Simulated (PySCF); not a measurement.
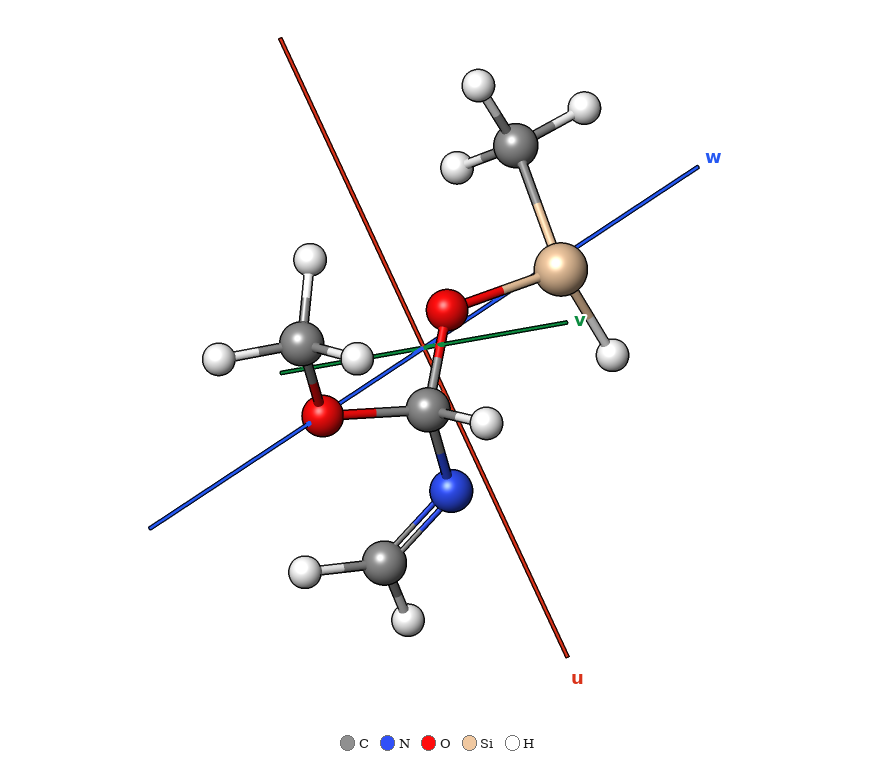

The lines u, v and w are the principal axes of the g tensor. The species is neutral and a spin doublet. The geometry was computed by an optimisation with GFN2-xTB. No frequency run is at hand to confirm it as a minimum. Method: UKS B3LYP, pcH-1 on C H N O Si, non-relativistic, mean-field spin-orbit, GIAO (PySCF 2.14.0).

### Along which axis does g lie farthest from the free-electron value?

Along w: the shift is 1715 ppm.

Give the principal values and shifts.

```csv
axis,g,shift (ppm)
u,2.00189,−433
v,2.00217,−151
w,2.00403,1715
```

The geometry is semi-empirical. Around Si such bond lengths and angles can be off by a tenth of an ångström or more and by several degrees, and values that hang on the shape move with them.

The PySCF run behind this (18 atoms in its input) took 1.7 min (wall time) on one thread of Arm Neoverse V2, with a peak memory of 1 GiB. The host was shared with other jobs.
